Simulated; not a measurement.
# Which band structure is which?

SbTeI and BiTeI in single layers of one structure, both computed with PBE. They differ in one element alone, Sb and Bi, which stand in one column of the periodic table. Each panel has its zero at its own valence-band top.

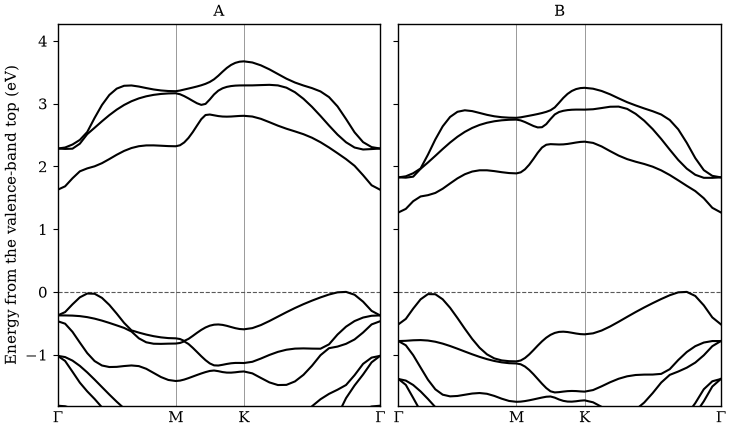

**Which panel shows which compound? The gap rises down the column in these runs.**

A is BiTeI and B is SbTeI.

| compound | a (Å) | gap on the path (eV) | kind | valence top | conduction bottom |
| --- | --- | --- | --- | --- | --- |
| SbTeI | 4.24 | 1.27 | indirect | between Γ and K (about 25 % of the way from Γ) | Γ |
| BiTeI | 4.34 | 1.63 | indirect | between Γ and K (about 25 % of the way from Γ) | Γ |

Both gaps are indirect on this path. Spin–orbit coupling is left out, which matters most for the heaviest of them.

Wall times of the underlying runs (SCF, bands and DOS, PBE-D3(BJ), 3 atoms, k-mesh 12×12×1, cutoff 420 eV), on shared hosts:

| formula | hardware | wall time |
| --- | --- | --- |
| SbTeI | 2 threads of Arm Neoverse V1 | 25 s |
| BiTeI | 2 threads of Intel Xeon Platinum 8488C (Sapphire Rapids) | 15 s |
